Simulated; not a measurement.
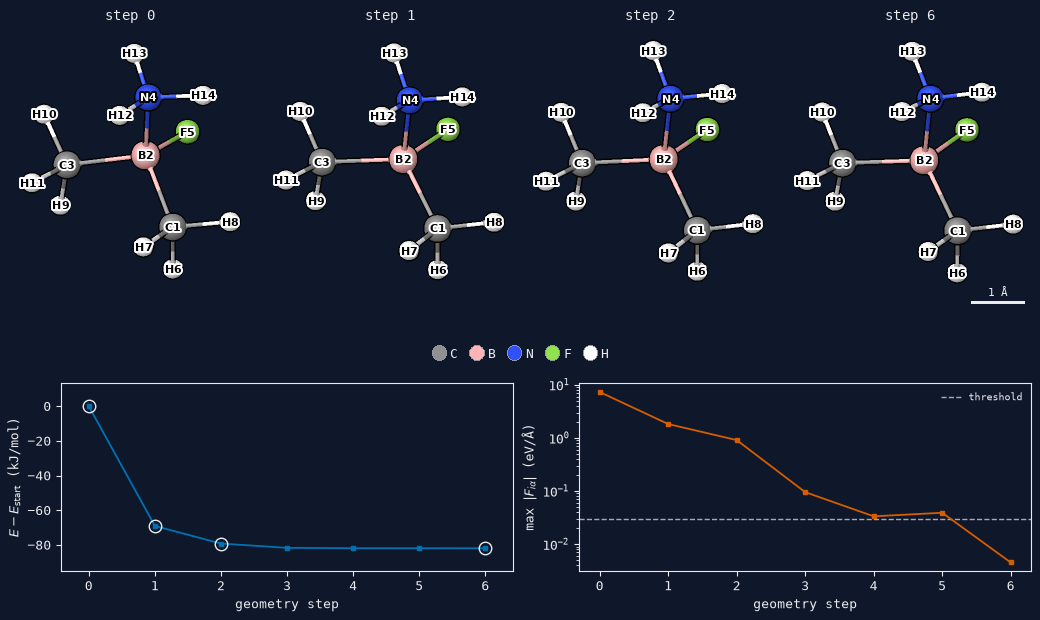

Frames of a relaxation of C2H9BFN (coarse preliminary run), marked on the history of the run. Style: ball-and-stick. Shown at a tilt.

The start comes from a force field.

Theory: RKS PBE-D4/def2-SVP. Set-up: force threshold 0.03 eV/Å; at most 200 steps.

Q: Describe the path.

A: The atom that moves furthest after the best rigid fit is B2 (0.14 Å). Largest moves by element: B 0.14 Å, H 0.13 Å, C 0.12 Å, N 0.07 Å, F 0.05 Å. Near-neighbour distances that change, for instance: B2–N4 1.539 → 1.696 Å, N4–H13 0.936 → 1.031 Å, N4–H14 1.098 → 1.031 Å, C1–B2 1.561 → 1.616 Å. Bond angles that change, for instance: C1–B2–C3 108.4° → 116.9°, N4–B2–F5 107.5° → 100.6°, C1–B2–N4 112.2° → 105.7°. The energy falls by 81.9 kJ/mol in 6 geometry steps. Largest force component: 7.3 eV/Å at the start, 0.0045 eV/Å at the end. From step 0 to 1: H atoms move most (0.14 Å), energy −69.1 kJ/mol. From step 1 to 2: H12 moves most (0.08 Å), energy −10.2 kJ/mol. From step 2 to 6: B2 moves most (0.05 Å), energy −2.70 kJ/mol.

```csv
step,"E − E(0), kJ/mol","largest force component, eV/Å"
0,0.00,7.2935
1,-69.07,1.8207
2,-79.22,0.9095
3,-81.69,0.0952
4,-81.90,0.0334
5,-81.91,0.0390
6,-81.92,0.0045
```

Time and hardware: a run of the calculation behind this (14 atoms in its input) took 11 s (wall time) on 4 threads of Arm Neoverse V1. Command: `dft run in.yaml --threads 4 --pin off --events-out ev --progress --plain --max-ram 10444MiB`. The host was shared, and the program was a development build.
